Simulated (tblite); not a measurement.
**Run report: Si$_{2}$H$_{6}$O, geometry relaxation**

System: Si$_{2}$H$_{6}$O.
Method: GFN2-xTB geometry optimisation, gas phase (tblite 0.8.0).

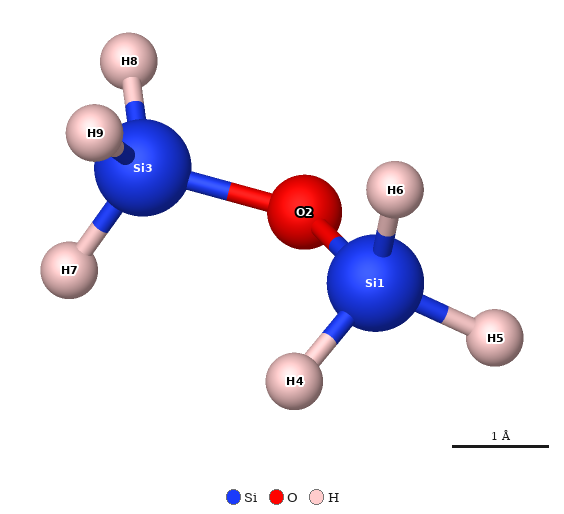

**Figure 1.** The structure as given in the input (ball-and-stick view, seen at a tilt; atoms are numbered from 1 in the order of the input). Bond lengths as drawn: H–Si 1.41 to 1.44 Å and O–Si 1.75 to 1.77 Å.

### Input
```
{"job": {"kind": "relax", "xc": "GFN2-xTB", "basis": "xTB"}, "charge": 0, "multiplicity": 1}
Si    -0.317054     0.074527    -1.120983
O     -0.861809     0.609071     0.476432
Si    -0.362676     2.118406     1.216846
H      1.089134     0.276307    -1.252614
H     -0.605386    -1.316258    -1.244311
H     -0.980075     0.808433    -2.147125
H      0.797113     1.912658     1.998048
H     -1.391458     2.601711     2.058727
H     -0.085976     3.117511     0.218124
```

The first line tells a small driver script what to run in tblite; the rest is the geometry in Å.

Run on 1 CPU thread, shared host.

Command:
```bash
OMP_NUM_THREADS=1 python <driver script> task.json out
```

### Log
```
step      E/eV     max force
  0    -290.37306    2.757
  1    -290.66240    1.860
  2    -290.77888    0.735
  3    -290.80309    0.505
  4    -290.90777    0.371
  5    -290.92762    0.398
  6    -290.94805    0.354
  7    -290.96236    0.348
  8    -290.97642    0.290
  9    -290.98659    0.288
 10    -290.99618    0.276
 11    -291.00721    0.296
 12    -291.01607    0.251
 13    -291.02003    0.138
 14    -291.02269    0.148
 15    -291.02714    0.140
 16    -291.03413    0.152
 17    -291.04178    0.162
 18    -291.04676    0.145
 19    -291.05026    0.129
 20    -291.05228    0.132
 21    -291.05440    0.174
 22    -291.05950    0.216
 23    -291.06684    0.232
 24    -291.07467    0.225
 25    -291.08143    0.137
 26    -291.08557    0.099
 27    -291.08690    0.096
 28    -291.08756    0.070
 29    -291.08795    0.073
 30    -291.08837    0.042
 31    -291.08854    0.034
 32    -291.08872    0.034
 33    -291.08880    0.030
 34    -291.08892    0.032
 35    -291.08901    0.025
 36    -291.08910    0.020
 37    -291.08915    0.016
 38    -291.08918    0.011
 39    -291.08920    0.015
 40    -291.08925    0.018
 41    -291.08929    0.016
 42    -291.08932    0.010
 43    -291.08933    0.008
 44    -291.08934    0.005
```

### Trajectory as extended XYZ (Å, eV, eV/Å), 12 of the 45 frames kept, from step=0 to step=44
```
9
Properties=species:S:1:pos:R:3:forces:R:3 step=0 energy=-290.37306
Si   -0.3171    0.0745   -1.1210   -0.8560   0.6880   2.5290
O    -0.8618    0.6091    0.4764    1.6400   1.5200  -1.4570
Si   -0.3627    2.1184    1.2168   -0.8170  -2.1200  -1.5130
H     1.0891    0.2763   -1.2526    0.7610   0.1800   0.0860
H    -0.6054   -1.3163   -1.2443   -0.2930  -0.6580   0.2440
H    -0.9801    0.8084   -2.1471   -0.4790   0.5170  -0.3990
H     0.7971    1.9127    1.9980    0.9240  -0.3920   0.4870
H    -1.3915    2.6017    2.0587   -0.9520   0.0520   0.4870
H    -0.0860    3.1175    0.2181    0.0700   0.2130  -0.4650
9
Properties=species:S:1:pos:R:3:forces:R:3 step=4 energy=-290.90777
Si   -0.3234    0.0892   -1.0815   -0.0040   0.1540   0.1690
O    -0.7423    0.7264    0.3672    0.0570   0.1250   0.0300
Si   -0.3698    2.0935    1.1954    0.0080  -0.1840  -0.1810
H     1.1021    0.2889   -1.2209    0.3650  -0.0060  -0.0590
H    -0.6436   -1.3214   -1.1681   -0.1740  -0.1310   0.3000
H    -1.0107    0.8352   -2.1151   -0.2070   0.1600  -0.1630
H     0.8206    1.8539    1.9900    0.1630  -0.1680   0.0930
H    -1.4584    2.5388    2.0458   -0.2710  -0.2430  -0.0160
H    -0.0925    3.0978    0.1905    0.0630   0.2930  -0.1730
9
Properties=species:S:1:pos:R:3:forces:R:3 step=8 energy=-290.97642
Si   -0.3042    0.1009   -1.0988    0.0350   0.0400  -0.0250
O    -0.6931    0.7820    0.3278   -0.1050  -0.1590   0.0590
Si   -0.3518    2.1171    1.1917    0.0310   0.0490  -0.0650
H     1.1484    0.2876   -1.2149   -0.1120  -0.1150  -0.1600
H    -0.6925   -1.3158   -1.0611    0.0130   0.2540   0.1390
H    -1.0525    0.8635   -2.1070    0.1050  -0.1290   0.0100
H     0.8390    1.7941    1.9871   -0.1110   0.0800  -0.0370
H    -1.5234    2.4429    2.0139    0.1120  -0.1590  -0.1500
H    -0.0881    3.1302    0.1644    0.0330   0.1390   0.2270
9
Properties=species:S:1:pos:R:3:forces:R:3 step=12 energy=-291.01607
Si   -0.2928    0.1213   -1.0983   -0.0540  -0.0620   0.0360
O    -0.7041    0.7658    0.3377    0.1470   0.1760  -0.1030
Si   -0.3406    2.1200    1.1663   -0.0630  -0.0770   0.0560
H     1.1569    0.2581   -1.2615   -0.0760  -0.0130  -0.0830
H    -0.7134   -1.2649   -0.9807   -0.0220  -0.0750   0.0290
H    -1.0481    0.8498   -2.1175    0.0830  -0.0130  -0.0300
H     0.8274    1.7919    1.9828    0.0110   0.0730  -0.0340
H    -1.5305    2.3653    1.9687   -0.0420   0.0060   0.0010
H    -0.0730    3.1952    0.2057    0.0170  -0.0160   0.1270
9
Properties=species:S:1:pos:R:3:forces:R:3 step=16 energy=-291.03413
Si   -0.2945    0.1062   -1.1084    0.0370  -0.0260  -0.1150
O    -0.6561    0.8164    0.2962   -0.0850  -0.1160   0.0260
Si   -0.3439    2.1286    1.1817    0.0600   0.1370   0.0300
H     1.1468    0.2389   -1.3039    0.0360  -0.0810  -0.0940
H    -0.7416   -1.2615   -0.9094   -0.0180  -0.0880  -0.0260
H    -1.0326    0.8445   -2.1273   -0.0130  -0.0480  -0.1180
H     0.8315    1.7961    1.9731    0.0740   0.0450   0.1250
H    -1.5649    2.3092    1.9434   -0.0910   0.0520   0.1080
H    -0.0627    3.2240    0.2578    0.0000   0.1230   0.0650
9
Properties=species:S:1:pos:R:3:forces:R:3 step=20 energy=-291.05228
Si   -0.3009    0.0877   -1.1206    0.0060   0.0240  -0.0020
O    -0.6435    0.8280    0.2824    0.0840   0.0870  -0.0540
Si   -0.3483    2.1361    1.1971    0.0060  -0.0140   0.0130
H     1.1347    0.1981   -1.3786    0.0240  -0.0860   0.0250
H    -0.7568   -1.2780   -0.8797    0.0090   0.0590  -0.0580
H    -1.0049    0.8178   -2.1747   -0.0740  -0.0830   0.0000
H     0.8420    1.8366    1.9917   -0.0620  -0.0270   0.0700
H    -1.5897    2.2949    1.9477    0.0650   0.0010   0.0220
H    -0.0509    3.2811    0.3380   -0.0600   0.0390  -0.0160
9
Properties=species:S:1:pos:R:3:forces:R:3 step=24 energy=-291.07467
Si   -0.2892    0.0838   -1.1561   -0.0660  -0.0660   0.1580
O    -0.5655    0.9035    0.2185    0.1080   0.1480  -0.0150
Si   -0.3348    2.1655    1.2185   -0.1250  -0.0330   0.0260
H     1.1403    0.0909   -1.4411    0.0910   0.0220  -0.0040
H    -0.7783   -1.2599   -0.8669   -0.0170  -0.0030   0.0170
H    -1.0347    0.7339   -2.2255   -0.0540   0.0620  -0.0510
H     0.8211    1.8492    2.0672   -0.1130   0.0080  -0.0830
H    -1.5954    2.2648    1.9710    0.1920  -0.0380  -0.1100
H    -0.0818    3.3705    0.4176   -0.0160  -0.1000   0.0620
9
Properties=species:S:1:pos:R:3:forces:R:3 step=28 energy=-291.08756
Si   -0.2818    0.0710   -1.1739    0.0040   0.0010  -0.0270
O    -0.4490    1.0197    0.1258    0.0150  -0.0200  -0.0350
Si   -0.3345    2.1924    1.2346    0.0220  -0.0330  -0.0570
H     1.1412    0.0014   -1.5129   -0.0380   0.0040   0.0270
H    -0.8240   -1.2245   -0.7733    0.0120   0.0000   0.0120
H    -1.0530    0.6773   -2.2593    0.0070   0.0080   0.0240
H     0.7918    1.8488    2.0982    0.0180  -0.0040   0.0240
H    -1.6103    2.1695    1.9410   -0.0280   0.0170   0.0150
H    -0.0986    3.4468    0.5228   -0.0130   0.0270   0.0160
9
Properties=species:S:1:pos:R:3:forces:R:3 step=32 energy=-291.08872
Si   -0.2790    0.0648   -1.1848   -0.0150  -0.0040   0.0010
O    -0.3868    1.0749    0.0723   -0.0020   0.0010   0.0080
Si   -0.3318    2.1982    1.2332    0.0030   0.0010   0.0180
H     1.1344   -0.0424   -1.5401    0.0110  -0.0110   0.0060
H    -0.8420   -1.2032   -0.7272    0.0150  -0.0070   0.0070
H    -1.0622    0.6505   -2.2696   -0.0140   0.0170  -0.0150
H     0.7783    1.8466    2.1169    0.0100  -0.0050  -0.0060
H    -1.6174    2.1269    1.9261    0.0080   0.0120  -0.0310
H    -0.1115    3.4861    0.5765   -0.0170  -0.0040   0.0130
9
Properties=species:S:1:pos:R:3:forces:R:3 step=36 energy=-291.08910
Si   -0.2813    0.0640   -1.1873    0.0120   0.0120   0.0030
O    -0.3756    1.0840    0.0631   -0.0030   0.0010   0.0060
Si   -0.3292    2.1972    1.2339    0.0050   0.0110  -0.0070
H     1.1334   -0.0511   -1.5409   -0.0170  -0.0090  -0.0030
H    -0.8412   -1.2007   -0.7151    0.0060   0.0050  -0.0090
H    -1.0665    0.6517   -2.2719    0.0040  -0.0100   0.0100
H     0.7797    1.8433    2.1179    0.0050  -0.0060  -0.0050
H    -1.6192    2.1216    1.9150   -0.0110   0.0000  -0.0030
H    -0.1181    3.4923    0.5886   -0.0020  -0.0040   0.0080
9
Properties=species:S:1:pos:R:3:forces:R:3 step=40 energy=-291.08925
Si   -0.2799    0.0648   -1.1886   -0.0080  -0.0030   0.0140
O    -0.3581    1.1006    0.0496    0.0040   0.0090   0.0000
Si   -0.3278    2.2000    1.2339   -0.0120  -0.0080   0.0110
H     1.1295   -0.0678   -1.5508    0.0130  -0.0020  -0.0050
H    -0.8442   -1.1921   -0.7015    0.0010  -0.0010  -0.0030
H    -1.0692    0.6425   -2.2742   -0.0050   0.0040  -0.0010
H     0.7770    1.8413    2.1213    0.0040  -0.0030  -0.0060
H    -1.6223    2.1085    1.9058   -0.0020   0.0020  -0.0050
H    -0.1232    3.5046    0.6078    0.0030   0.0020  -0.0060
9
Properties=species:S:1:pos:R:3:forces:R:3 step=44 energy=-291.08934
Si   -0.2790    0.0648   -1.1884    0.0020   0.0020  -0.0020
O    -0.3348    1.1233    0.0313   -0.0010  -0.0010  -0.0010
Si   -0.3277    2.2018    1.2347    0.0010  -0.0010  -0.0030
H     1.1272   -0.0838   -1.5590    0.0000   0.0000  -0.0010
H    -0.8486   -1.1829   -0.6837    0.0010   0.0020   0.0020
H    -1.0740    0.6355   -2.2740   -0.0010  -0.0010   0.0010
H     0.7745    1.8360    2.1225   -0.0030   0.0020   0.0010
H    -1.6273    2.0919    1.8941    0.0000   0.0010   0.0010
H    -0.1284    3.5157    0.6257    0.0010  -0.0040   0.0020
```

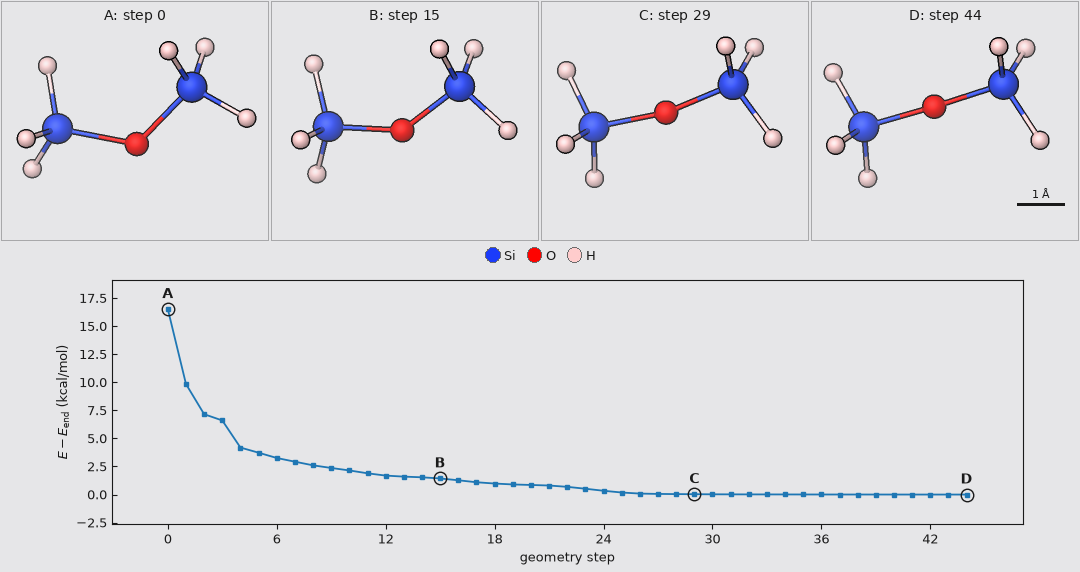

**Figure 2.** Frames of the relaxation (ball-and-stick view, seen at a tilt) above the curves, on which the letters mark them (steps are counted from 0).

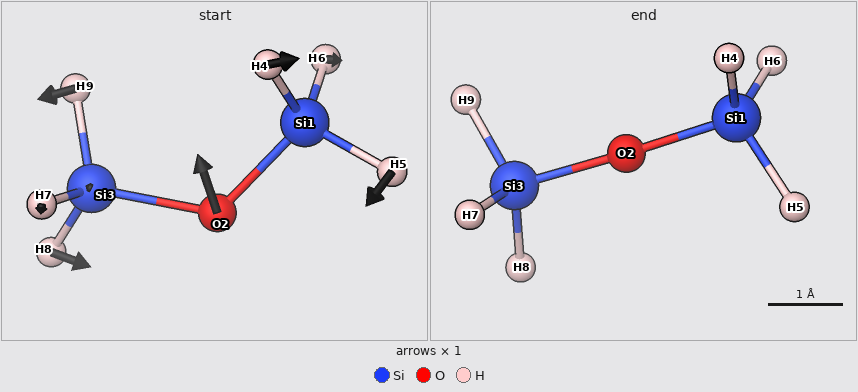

**Figure 3.** Before (left) and after (right) the relaxation, at one scale (ball-and-stick view, seen at a tilt). The black arrows give the displacements, at true length. The energy falls by 16.5 kcal/mol in 44 geometry steps. The largest force component goes from 2.5 to 0.004 eV/Å. O2 moves most after the best rigid fit: 0.86 Å. Largest moves by element: O 0.86 Å, H 0.63 Å, Si 0.09 Å. Among the contacts that change: Si1–O2 1.770 → 1.616 Å, O2–Si3 1.754 → 1.616 Å, Si3–H7 1.413 → 1.462 Å, Si1–H4 1.427 → 1.462 Å. Among the angles that change: Si1–O2–Si3 123.6° → 177.6°, O2–Si1–H6 110.5° → 106.6°, H8–Si3–H9 108.4° → 112.1°. (Atoms are counted from 1 in the order of the input.)

### Results in brief

```csv
quantity,value
outcome,converged
total energy,−291.0893 eV
wall time,0.95 s
peak memory,0.18 GiB
```

Hardware used: one thread of Arm Neoverse N1. The machine was shared with other jobs.
